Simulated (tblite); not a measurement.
```xyz
14
charge 0, multiplicity 1
F     2.4164   -0.1434    1.5130
C     2.0639    0.0720    0.2297
F     2.6665   -0.8998   -0.4842
F     2.6480    1.2238   -0.1329
C     0.5779    0.0750    0.0422
C    -0.1266    1.1112   -0.4262
Si   -1.9555    0.6229   -0.4729
C    -1.4847   -1.0760    0.2037
C    -0.1623   -1.1346    0.3924
H     0.3390    2.0390   -0.7090
H    -2.7528    1.4186    0.4572
H    -2.4773    0.5915   -1.8368
H    -2.1270   -1.9100    0.4279
H     0.3739   -1.9908    0.7736
```

What structure does this define?

The molecule is C₅H₅F₃Si. Its SMILES string is `FC(F)(F)C1=C[SiH2]C=C1`. Independent rings (smallest set): 1 of 5 members. Among its groups: alkene, C–F bond, Si–H bond. The point group is Cs. Coordination, clear cases only: 1 C tetrahedral; 4 C trigonal planar.

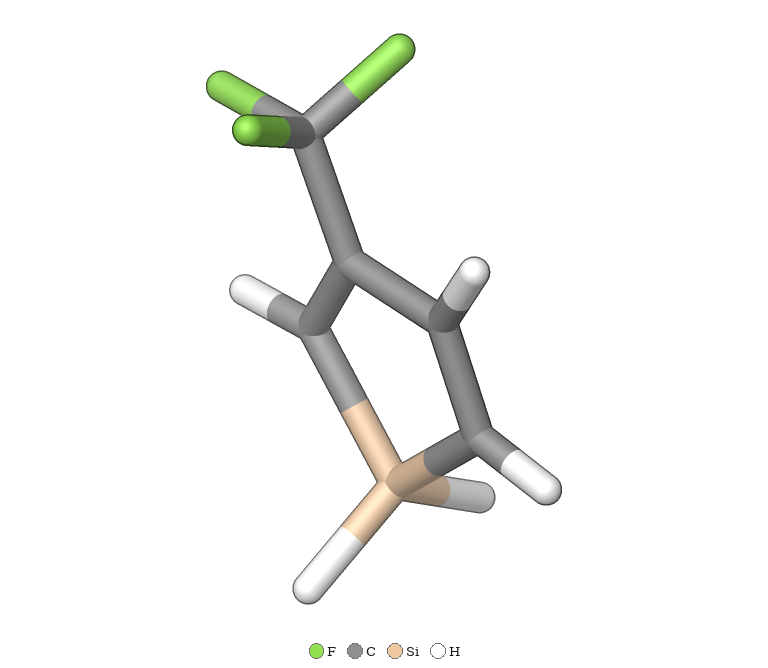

Source: calculation with tblite.

The GFN2-xTB harmonic vibrations run behind this (14 atoms in its input) took 0.38 s of wall time on one thread of Arm Neoverse V2, with a peak memory of 0.18 GiB. The host was shared with other jobs, which can slow a run.
